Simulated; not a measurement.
# Decaying states in the gap of CdPbBr4

Wanted: the relaxed cell of CdPbBr4, its band edges and its decay constants. It is built by putting Pb for part of the Cd in the CdBr2 structure of space group R-3m, with the volume rescaled by atomic radii. The parent structure comes from the Materials Project.

Method: PBE DFT, plane waves, PAW files, in the first sound run; inputs show where later runs differ.

The structure was built from a prototype and need not be the compound's stable phase.

**1. The structure**

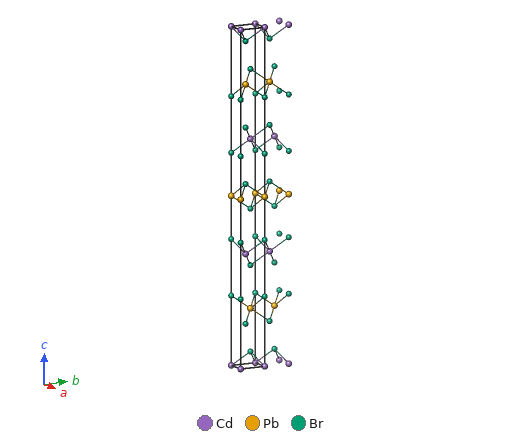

The starting structure, seen slightly off an axis (cadmium purple, lead orange, bromine teal). 1×2×1 cells are drawn. This picture shows the conventional cell, with its axes. Bonds to atoms that aren't drawn are left out. Some periodic images of atoms are drawn too.

**2. Cell and atoms at rest**

The substituted atoms don't fit the parent's cell, so cell and atoms relax together. A small smearing keeps the run stable in case the gap closes on the way.

input.yaml reads:

```yaml
crystal:
  lattice:
    - [2.0125771421, 1.1619619548, 13.2493105456]
    - [-2.0125771421, 1.1619619548, 13.2493105456]
    - [0.0, -2.3239239095, 13.2493105456]
  atoms:
    - { symbol: Cd, position: [0.0, 0.0, 0.0] }
    - { symbol: Pb, position: [0.5, 0.5, 0.5] }
    - { symbol: Br, position: [0.20607552, 0.20607552, 0.20607552] }
    - { symbol: Br, position: [0.79392448, 0.79392448, 0.79392448] }
    - { symbol: Br, position: [0.62725662, 0.62725662, 0.62725662] }
    - { symbol: Br, position: [0.37274338, 0.37274338, 0.37274338] }
kpoints:
  mp_grid: { grid: [6, 6, 6] }
scf:
  occupations: { method: gaussian, width: 0.03 }
hamiltonian:
  xc: pbe
output:
  forces: true
  stress: true
relax:
  f_tol: 0.02
  max_steps: 60
  cell: {}
```

Command:

```sh
> dft run input.yaml --threads 2 --pin off --max-ram 4096MiB --backend cpu --events-out ev --progress --plain --runs-dir out
```

Numbers of over 12 decimals in the logs are rounded to 6 here.

Output:

```text
basis.fft_grid_basis auto: the FFT boxes are laid along the combinations [[1, 0, -1], [0, 1, -1], [0, 0, 1]] of the cell's own vectors, 4.025, 4.025 and 13.452 Å long. The dense box has 27×27×90 points. Along the cell's own vectors, as sized, it would have 90×90×90, 11.11 times as many. Of the 12 symmetry operations that the crystal satisfies within crystal.symmetry.tolerance (time reversal apart; of a slab, those th [...]
Engine: dft, x86_64-unknown-linux-gnu
Pseudopotentials: kind: paw
Pseudopotential: Cd, paw, valence charge 20, recommended cutoff 420 eV (normal), Cd.paw
Pseudopotential: Pb, paw, valence charge 14, recommended cutoff 420 eV (normal), Pb.paw
Pseudopotential: Br, paw, valence charge 7, recommended cutoff 420 eV (normal), Br.paw
Functional definition: PBE
  parameter kappa = 0.804
  parameter beta = 0.066725
  exchange = pbe_x(kappa = kappa, mu = beta*pi^2/3)
  correlation = pbe_c(beta = beta)
Crystal: 6 atoms, lattice volume = 185.904 Å³
Basis set: ecut = 420 eV, 3663 PW (Γ), FFT grids on a1−a3, a2−a3, a3, exchange–correlation on 54×54×180 points (8 copies of the dense FFT grid, shifted against one another)
Bands: 38, of which v1, the nominal top of the filled ones, is band 31 counted from 1 (30 counted from 0)
Symmetry: 12 space group operations
Space group: R-3m (ITA 166), of the structure as read, at distance tolerance 5.7e-5 Å
k-points: 32 of 216
Non-local potential: Cd, projectors of the file, l = 0: 3, l = 1: 2, l = 2: 2, l = 3: 1
Non-local potential: Pb, projectors of the file, l = 0: 2, l = 1: 2, l = 2: 2, l = 3: 2
Non-local potential: Br, projectors of the file, l = 0: 2, l = 1: 2, l = 2: 2
PAW form: soft (Blöchl's): semilocal exchange-correlation on the pseudo side does not see the compensation charge
PAW one-centre angular grid: Cd, 590 points (default); XC on 64 Gauss nodes
PAW one-centre angular grid: Pb, 590 points (default); XC on 64 Gauss nodes
PAW one-centre angular grid: Br, 110 points (default); XC on 64 Gauss nodes
Initial density: superposition of atomic densities (neutral atoms: chi_scale 0, normalization atom), corrected by the library's trained network
Initial wavefunctions: pseudopotential atomic-orbital guess
Functional: x = pbe(κ = 0.804, μ = 0.219515), c = pbe(β = 0.066725)
SCF iter   1: F=—  HF=-31298.022510 eV  |F-HF|=—  |Δ(HF+E_count)|=         —  Δρ=1.12e-3  dr2=1.15e-2  ethr=1.77e-3  ⟨swp⟩=9.1  Hψ=6091  notcnv=0  defer=3
preconditioner: auto → Resta (q_TF=auto, 2.272 Å⁻¹)  ε∞=3.4  [insulator: Δε(μ)=2.248 eV  Ē_g=12.990 eV  σ=0.030 eV  W_gap=1.00  n_scr=44 (ndim 8)  ℏωp=20.0 eV  f_vac=0.122  D(μ)=0.00/eV (n_scr^D=0)  ε∞_Penn≈3.4]
SCF iter   2: F=—  HF=-31298.026889 eV  |F-HF|=—  |Δ(HF+E_count)|=   4.38e-3  Δρ=7.21e-4  dr2=3.55e-3  ethr=1.86e-5  ⟨swp⟩=2.3  Hψ=2429  notcnv=0  defer=47
SCF iter   3: F=—  HF=-31298.025793 eV  |F-HF|=—  |Δ(HF+E_count)|=   1.10e-3  Δρ=3.29e-4  dr2=1.15e-3  ethr=5.73e-6  ⟨swp⟩=2.0  Hψ=1484  notcnv=0  defer=47
SCF iter   4: F=—  HF=-31298.025337 eV  |F-HF|=—  |Δ(HF+E_count)|=   4.57e-4  Δρ=1.61e-4  dr2=1.36e-4  ethr=1.85e-6  ⟨swp⟩=2.0  Hψ=1610  notcnv=0  defer=47
SCF iter   5: F=—  HF=-31298.025304 eV  |F-HF|=—  |Δ(HF+E_count)|=   3.24e-5  Δρ=1.00e-4  dr2=2.10e-5  ethr=2.20e-7  ⟨swp⟩=2.0  Hψ=1804  notcnv=0  defer=47
SCF iter   6: F=—  HF=-31298.025348 eV  |F-HF|=—  |Δ(HF+E_count)|=   4.37e-5  Δρ=2.66e-5  dr2=1.64e-6  ethr=3.39e-8  ⟨swp⟩=2.1  Hψ=2106  notcnv=0  defer=50
SCF iter   7: F=-31298.025349 eV  HF=-31298.025349 eV  |F-HF|=3.81e-8  |Δ(HF+E_count)|=   7.35e-7  Δρ=6.39e-6  dr2=8.57e-8  ethr=1.61e-10  ⟨swp⟩=4.4  Hψ=5874  notcnv=0
SCF 1 converged in 7 iterations: F = -31298.025349 eV  dr2 = 8.57e-8
  greatest PAW one-centre occupation: 1.000 electrons in one spin orbital (limit 2), on the Cd atom at site 0 (counted from 0), in its partial waves of l = 0
relax step   1: F+E_penalty+E_count = -31298.02534890 eV  Δ(F+E_penalty+E_count) = +0.000e0 eV  max|allowed force component| = 2.143e0 eV/Å  Δτ_max = 0.0000 Å  P = +7.376 GPa  Ω = 185.904 Å³  (7 SCF iters, dr2 threshold 1.00e-7 eV, accepted)
Crystal: 6 atoms, lattice volume = 198.311 Å³
Basis set: ecut = 420 eV, 3837 PW (Γ), FFT grids on a1−a3, a2−a3, a3, exchange–correlation on 54×54×180 points (8 copies of the dense FFT grid, shifted against one another)
Initial density: handed on by an earlier stage of this run
Initial wavefunctions: those handed on with the density
iter 1 solved again at ethr=1.70e-4 eV; its pass at ethr=3.10e-3 eV (dr2=1.05e-1 eV) is discarded
SCF iter   1: F=—  HF=-31298.865196 eV  |F-HF|=—  |Δ(HF+E_count)|=         —  Δρ=3.91e-3  dr2=1.03e-1  ethr=1.70e-4  ⟨swp⟩=2.1  Hψ=6979  notcnv=0
preconditioner: auto → Resta (q_TF=auto, 2.248 Å⁻¹)  ε∞=3.4  [insulator: Δε(μ)=2.688 eV  Ē_g=12.512 eV  σ=0.030 eV  W_gap=1.00  n_scr=44 (ndim 8)  ℏωp=19.4 eV  f_vac=0.113  D(μ)=0.00/eV (n_scr^D=0)  ε∞_Penn≈3.4]
SCF iter   2: F=—  HF=-31298.839861 eV  |F-HF|=—  |Δ(HF+E_count)|=   2.53e-2  Δρ=2.02e-3  dr2=2.22e-2  ethr=1.67e-4  ⟨swp⟩=2.6  Hψ=1815  notcnv=0
SCF iter   3: F=—  HF=-31298.833436 eV  |F-HF|=—  |Δ(HF+E_count)|=   6.42e-3  Δρ=5.86e-4  dr2=2.63e-3  ethr=3.58e-5  ⟨swp⟩=2.0  Hψ=2028  notcnv=0  defer=72
SCF iter   4: F=—  HF=-31298.832677 eV  |F-HF|=—  |Δ(HF+E_count)|=   7.59e-4  Δρ=2.63e-4  dr2=3.24e-4  ethr=4.24e-6  ⟨swp⟩=2.1  Hψ=1718  notcnv=0  defer=72
SCF iter   5: F=—  HF=-31298.832701 eV  |F-HF|=—  |Δ(HF+E_count)|=   2.35e-5  Δρ=1.46e-4  dr2=4.31e-5  ethr=5.23e-7  ⟨swp⟩=2.0  Hψ=2104  notcnv=0  defer=72
SCF iter   6: F=—  HF=-31298.832700 eV  |F-HF|=—  |Δ(HF+E_count)|=   6.68e-7  Δρ=2.95e-5  dr2=2.09e-6  ethr=6.95e-8  ⟨swp⟩=2.6  Hψ=2147  notcnv=0  defer=72
SCF iter   7: F=-31298.832702 eV  HF=-31298.832702 eV  |F-HF|=1.16e-7  |Δ(HF+E_count)|=   1.66e-6  Δρ=7.67e-6  dr2=1.51e-7  ethr=9.68e-10  ⟨swp⟩=5.0  Hψ=4587  notcnv=0
SCF 2 converged in 7 iterations: F = -31298.832702 eV  dr2 = 1.51e-7
relax step   2: F+E_penalty+E_count = -31298.83270179 eV  Δ(F+E_penalty+E_count) = -8.074e-1 eV  max|allowed force component| = 3.603e-1 eV/Å  Δτ_max = 0.1960 Å  P = +1.584 GPa  Ω = 198.311 Å³  energy of the carried Pulay correction = -1.575e-3 eV  (7 SCF iters, dr2 threshold 6.00e-7 eV, accepted)
Crystal: 6 atoms, lattice volume = 216.357 Å³
Basis set: ecut = 420 eV, 4241 PW (Γ), FFT grids on a1−a3, a2−a3, a3, exchange–correlation on 54×54×180 points (8 copies of the dense FFT grid, shifted against one another)
iter 1 solved again at ethr=2.75e-4 eV; its pass at ethr=3.10e-3 eV (dr2=1.70e-1 eV) is discarded
SCF iter   1: F=—  HF=-31298.975676 eV  |F-HF|=—  |Δ(HF+E_count)|=         —  Δρ=4.69e-3  dr2=1.68e-1  ethr=2.75e-4  ⟨swp⟩=2.2  Hψ=6759  notcnv=0
preconditioner: auto → Resta (q_TF=auto, 2.215 Å⁻¹)  ε∞=3.2  [insulator: Δε(μ)=2.806 eV  Ē_g=12.401 eV  σ=0.030 eV  W_gap=1.00  n_scr=44 (ndim 8)  ℏωp=18.6 eV  f_vac=0.186  D(μ)=0.00/eV (n_scr^D=0)  ε∞_Penn≈3.2]
SCF iter   2: F=—  HF=-31298.931668 eV  |F-HF|=—  |Δ(HF+E_count)|=   4.40e-2  Δρ=2.19e-3  dr2=3.02e-2  ethr=2.71e-4  ⟨swp⟩=2.9  Hψ=1934  notcnv=0
SCF iter   3: F=—  HF=-31298.922350 eV  |F-HF|=—  |Δ(HF+E_count)|=   9.32e-3  Δρ=6.79e-4  dr2=4.13e-3  ethr=4.87e-5  ⟨swp⟩=2.2  Hψ=1894  notcnv=0  defer=56
SCF iter   4: F=—  HF=-31298.920922 eV  |F-HF|=—  |Δ(HF+E_count)|=   1.43e-3  Δρ=3.56e-4  dr2=6.49e-4  ethr=6.65e-6  ⟨swp⟩=2.0  Hψ=1771  notcnv=0  defer=56
SCF iter   5: F=—  HF=-31298.920730 eV  |F-HF|=—  |Δ(HF+E_count)|=   1.92e-4  Δρ=1.50e-4  dr2=7.70e-5  ethr=1.05e-6  ⟨swp⟩=2.0  Hψ=1908  notcnv=0  defer=56
SCF iter   6: F=—  HF=-31298.920781 eV  |F-HF|=—  |Δ(HF+E_count)|=   5.16e-5  Δρ=3.16e-5  dr2=3.82e-6  ethr=1.24e-7  ⟨swp⟩=2.0  Hψ=1720  notcnv=0  defer=56
SCF iter   7: F=-31298.920784 eV  HF=-31298.920784 eV  |F-HF|=6.37e-8  |Δ(HF+E_count)|=   2.21e-6  Δρ=1.02e-5  dr2=4.11e-7  ethr=9.68e-10  ⟨swp⟩=5.1  Hψ=4736  notcnv=0
SCF 3 converged in 7 iterations: F = -31298.920784 eV  dr2 = 4.11e-7
relax step   3: F+E_penalty+E_count = -31298.92078367 eV  Δ(F+E_penalty+E_count) = -8.808e-2 eV  max|allowed force component| = 2.245e-1 eV/Å  Δτ_max = 0.1817 Å  P = +0.682 GPa  Ω = 216.357 Å³  energy of the carried Pulay correction = -3.593e-3 eV  (7 SCF iters, dr2 threshold 6.00e-7 eV, accepted)
[...]
relax step   4: F+E_penalty+E_count = -31298.93565840 eV  Δ(F+E_penalty+E_count) = -1.487e-2 eV  max|allowed force component| = 1.923e-2 eV/Å  Δτ_max = 0.0316 Å  P = +0.098 GPa  Ω = 218.108 Å³  energy of the carried Pulay correction = -3.774e-3 eV  (5 SCF iters, dr2 threshold 6.00e-7 eV, accepted)
[...]
relax step   5: F+E_penalty+E_count = -31298.93640398 eV  Δ(F+E_penalty+E_count) = -7.456e-4 eV  max|allowed force component| = 9.547e-3 eV/Å  Δτ_max = 0.0067 Å  P = -0.007 GPa  Ω = 219.596 Å³  energy of the carried Pulay correction = -3.926e-3 eV  (6 SCF iters, dr2 threshold 7.93e-8 eV, accepted)
[...]
relax step   6: F+E_penalty+E_count = -31298.93701235 eV  Δ(F+E_penalty+E_count) = -6.084e-4 eV  max|allowed force component| = 1.724e-2 eV/Å  Δτ_max = 0.0146 Å  P = -0.068 GPa  Ω = 221.781 Å³  energy of the carried Pulay correction = -4.146e-3 eV  (7 SCF iters, dr2 threshold 8.19e-9 eV, accepted)
[...]
relax step   7: F+E_penalty+E_count = -31298.93746920 eV  Δ(F+E_penalty+E_count) = -4.568e-4 eV  max|allowed force component| = 8.160e-3 eV/Å  Δτ_max = 0.0103 Å  P = -0.011 GPa  Ω = 222.646 Å³  energy of the carried Pulay correction = -4.232e-3 eV  (6 SCF iters, dr2 threshold 2.02e-8 eV, accepted)
[...]
relax step   8: F+E_penalty+E_count = -31298.93750114 eV  Δ(F+E_penalty+E_count) = -3.194e-5 eV  max|allowed force component| = 9.009e-4 eV/Å  Δτ_max = 0.0124 Å  P = +0.006 GPa  Ω = 224.162 Å³  energy of the carried Pulay correction = -4.382e-3 eV  (9 SCF iters, accepted)
Basis set: ecut = 420 eV, 4351 PW (Γ), FFT grids on a1−a3, a2−a3, a3, exchange–correlation on 60×60×200 points (8 copies of the dense FFT grid, shifted against one another)
Initial wavefunctions: pseudopotential atomic-orbital guess (no wavefunctions were taken with the density)
iter 1 solved again at ethr=3.86e-6 eV; its pass at ethr=3.10e-3 eV (dr2=2.39e-3 eV) is discarded
SCF iter   1: F=—  HF=-31298.941200 eV  |F-HF|=—  |Δ(HF+E_count)|=         —  Δρ=1.57e-4  dr2=9.25e-6  ethr=3.86e-6  ⟨swp⟩=3.3  Hψ=9146  notcnv=0
eigensolver tolerance schedule: the retry pair's looser diagonalisation over-reported the residual by 257.77 of it (diagonalisation noise at 0.47 of the residual, at the tolerance the schedule requests for it); recorded, not acted on — ethr = c·dr2/N_el stays at c = 1.0e-1
preconditioner: auto → Resta (q_TF=auto, 2.202 Å⁻¹)  ε∞=3.2  [insulator: Δε(μ)=2.473 eV  Ē_g=12.422 eV  σ=0.030 eV  W_gap=1.00  n_scr=46 (ndim 8)  ℏωp=18.2 eV  f_vac=0.196  D(μ)=0.00/eV (n_scr^D=0)  ε∞_Penn≈3.2]
SCF iter   2: F=—  HF=-31298.941238 eV  |F-HF|=—  |Δ(HF+E_count)|=   3.78e-5  Δρ=7.64e-5  dr2=2.14e-6  ethr=1.49e-8  ⟨swp⟩=2.9  Hψ=2317  notcnv=0
SCF iter   3: F=—  HF=-31298.940944 eV  |F-HF|=—  |Δ(HF+E_count)|=   2.95e-4  Δρ=1.54e-5  dr2=1.04e-7  ethr=3.46e-9  ⟨swp⟩=2.5  Hψ=2157  notcnv=0
SCF iter   4: F=—  HF=-31298.940944 eV  |F-HF|=—  |Δ(HF+E_count)|=   3.64e-7  Δρ=2.06e-6  dr2=2.53e-9  ethr=1.67e-10  ⟨swp⟩=2.4  Hψ=2197  notcnv=0
SCF iter   5: F=—  HF=-31298.940944 eV  |F-HF|=—  |Δ(HF+E_count)|=   4.91e-9  Δρ=2.92e-7  dr2=9.67e-11  ethr=4.08e-12  ⟨swp⟩=3.4  Hψ=2352  notcnv=0
SCF iter   6: F=-31298.940944 eV  HF=-31298.940944 eV  |F-HF|=7.28e-12  |Δ(HF+E_count)|=  2.26e-10  Δρ=7.02e-8  dr2=1.55e-11  ethr=1.00e-12  ⟨swp⟩=5.0  Hψ=4530  notcnv=0
SCF 9 converged in 6 iterations: F = -31298.940944 eV  dr2 = 1.55e-11
relax step   9: F+E_penalty+E_count = -31298.94094400 eV  Δ(F+E_penalty+E_count) = -3.443e-3 eV  max|allowed force component| = 7.812e-4 eV/Å  Δτ_max = 0.0000 Å  P = +0.012 GPa  Ω = 224.162 Å³  stress off target by 2.25e-2 GPa  SCF on the basis re-selected at this cell (its energy is not comparable with the rows above)  (6 SCF iters)
basis re-selected at this cell: Δ(F+E_penalty+E_count) = -3.443e-3 eV, ΔP = +0.006 GPa vs the last step (what re-selecting the basis moved, of the pressure what is left beyond the Pulay correction that the steps carried, after the strain that the cell walked since its last selection, with what the two solves' SCF thresholds leave and, on support functions, any second-order correction that the steps lacked; it is no measure of the basis error at this ecutwfc). The dense FFT grid was sized anew with the basis: this SCF ran on 30×30×100 points, the steps before it on 27×27×90, so part of this shift can come from that change (see relax.cell in the input reference). [rest of the remark cut]
SCF converged after 6 iterations
Free energy (F): -31298.940944 eV
Harris-Foulkes:  -31298.940944 eV  (|F-HF|=7.28e-12)
Internal energy: -31298.940944 eV  (E = F + TS)
E sigma→0 (E₀):  -31298.940944 eV
Fermi energy:    3.481627 eV
--- Per-component energies (eV) ---
  E_band       = -820.382932
  E_kinetic    = 1320.878885
  E_local      = -8601.174155  (includes V_loc(G=0)·N_el)
  E_nonlocal   = 665.908901
  E_hartree    = 3738.580478
  E_xc         = -1452.853988
  E_vxc        = -764.469552  (∫ρ·V_xc dr)
  E_paw        = -23474.159586  (= ΣΔE_a)
  E_vpaw       = -918.688255  (= ΣTr[D̂ρ^β])
  E_aug_tail   = 0.000060  (compensation charges beyond the density's cutoff)
  E_ewald      = -3496.121539
  E_smearing   = -0.000000  (= −TS)
  E_closure    = 0.000000  (closes the sum)
  Σ components = -31298.940944   (vs F -31298.940944, Δ=0.00e0)
--- Forces (eV/Å), atoms counted from 1 ---
  atom   1  Cd     0.00000000     0.00000000     0.00000000
  atom   2  Pb     0.00000000     0.00000000     0.00000000
  atom   3  Br     0.00000000     0.00000000     0.00059639
  atom   4  Br     0.00000000    -0.00000000    -0.00059639
  atom   5  Br     0.00000000    -0.00000000    -0.00078119
  atom   6  Br     0.00000000     0.00000000     0.00078119
  max |Σ_I F_I| component: 1.08e-19 eV/Å
--- Stress (GPa, compression-positive) ---
        0.006512       0.000000       0.000000
        0.000000       0.006512       0.000000
        0.000000       0.000000       0.022466
  P = ⅓ Tr σ = 0.0118 GPa (0.118 kbar)
--- Relaxed structure (8 steps of the walk, 8 accepted, 1 SCFs on fresh bases) ---
  F+E_penalty+E_count = -31298.94094400 eV   max|allowed force component| = 7.812e-4 eV/Å   (the final SCF, on the basis selected at the relaxed cell)
  cell:  # Å, volume = 224.1620 Å³
    - [2.121593, 1.224902, 14.376305]
    - [-2.121593, 1.224902, 14.376305]
    - [0, -2.449804, 14.376305]
  atoms:
    - { symbol: Cd, position: [0, 0, 0] }
    - { symbol: Pb, position: [0.5, 0.5, 0.500000] }
    - { symbol: Br, position: [0.208595, 0.208595, 0.208595] }
    - { symbol: Br, position: [0.791405, 0.791405, 0.791405] }
    - { symbol: Br, position: [0.632353, 0.632353, 0.632353] }
    - { symbol: Br, position: [0.367647, 0.367647, 0.367647] }
```

Wall time 29 s (2 threads of Intel Xeon Platinum 8488C (Sapphire Rapids), shared host); peak memory 0.65 GiB.

Step by step:

```
step  energy less that of the first step (eV)  largest force component (eV/Å)  pressure (GPa)  volume (Å³)
   1                                   0.0000                          2.1430            7.38       185.90
   2                                  -0.8074                          0.3603            1.58       198.31
   3                                  -0.8954                          0.2245            0.68       216.36
   4                                  -0.9103                          0.0192            0.10       218.11
   5                                  -0.9111                          0.0095           -0.01       219.60
   6                                  -0.9117                          0.0172           -0.07       221.78
   7                                  -0.9121                          0.0082           -0.01       222.65
   8                                  -0.9122                          0.0009            0.01       224.16
  9*                                  -0.9156                          0.0008            0.01       224.16
```

Relaxation steps marked * repeat the geometry before them on a plane-wave basis chosen anew for their cell, so energy and pressure can jump there.

The run keeps the 12 symmetry operations that it works with, so distortions that break them were not tested.

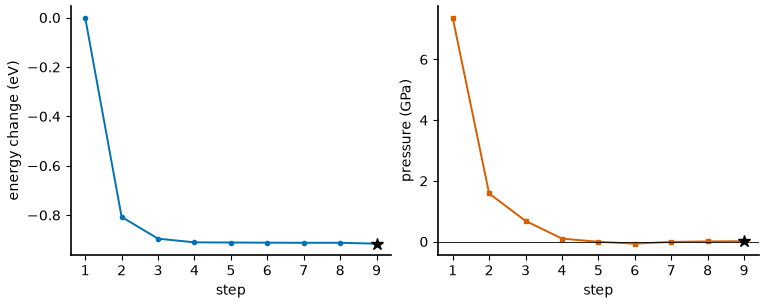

Energy and pressure along the relaxation. Stars mark steps on a basis chosen anew.

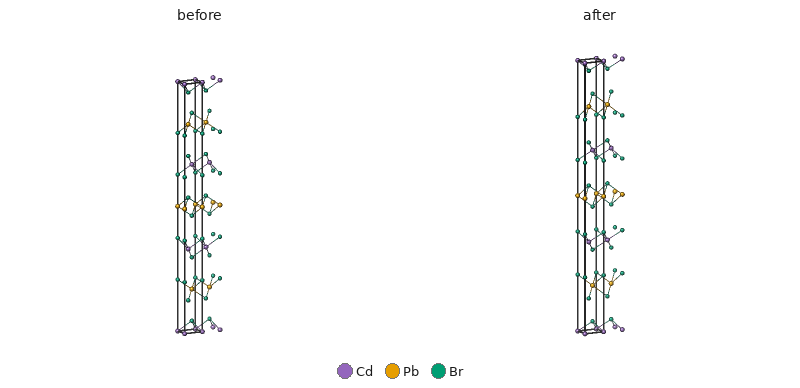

Before and after, at one scale. Bonds to atoms that aren't drawn are left out.

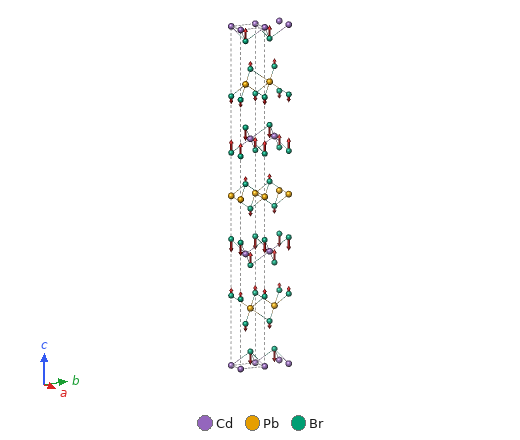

Displacements in the relaxation, exaggerated, measured against the changing cell; the longest in the cell stands for 0.22 Å. Bonds to atoms that aren't drawn are left out. 1×2×1 conventional cells are drawn. Some periodic images of atoms are drawn too.

```
conventional cell, symmetrised  before   after   change
                         a (Å)   4.025   4.243   +5.4 %
                         b (Å)   4.025   4.243   +5.4 %
                         c (Å)  39.748  43.129   +8.5 %
              volume (Å³/atom)   30.98   37.36  +20.6 %
```

The atoms that moved most (Å, as changes of fractional coordinates times the final cell):

```
atom     dx     dy      dz  length
 Br5  0.000  0.000   0.220   0.220
 Br6  0.000  0.000  -0.220   0.220
 Br3  0.000  0.000   0.109   0.109
 Br4  0.000  0.000  -0.109   0.109
```

The relaxed structure:

```cif
data_structure
_symmetry_space_group_name_H-M 'P 1'
_symmetry_Int_Tables_number 1
_cell_length_a 14.5835
_cell_length_b 14.5835
_cell_length_c 14.5835
_cell_angle_alpha 16.730
_cell_angle_beta 16.730
_cell_angle_gamma 16.730
_cell_volume 224.16
loop_
_atom_site_label
_atom_site_type_symbol
_atom_site_fract_x
_atom_site_fract_y
_atom_site_fract_z
_atom_site_occupancy
Cd1 Cd 0.00000 0.00000 0.00000 1
Pb2 Pb 0.50000 0.50000 0.50000 1
Br3 Br 0.20859 0.20859 0.20859 1
Br4 Br 0.79141 0.79141 0.79141 1
Br5 Br 0.63235 0.63235 0.63235 1
Br6 Br 0.36765 0.36765 0.36765 1
```

This step gave:

```
free energy  : -31298.9409 eV
Fermi energy : 3.482 eV
pressure     : 0.01183 GPa
```

The largest force component on a free atom ends at 7.8e-4 eV/Å.

[end of part 1 of 2]

[Logs are printed without paths, hosts, clocks, repeated set-up lines and the standing remarks that a program may print on its own settings, such as how far it seeks lower states.]

[Hosts, paths, dates, database ids (printed as entryN), source tags and the programs' standing remarks are cut or masked in the printed files.]
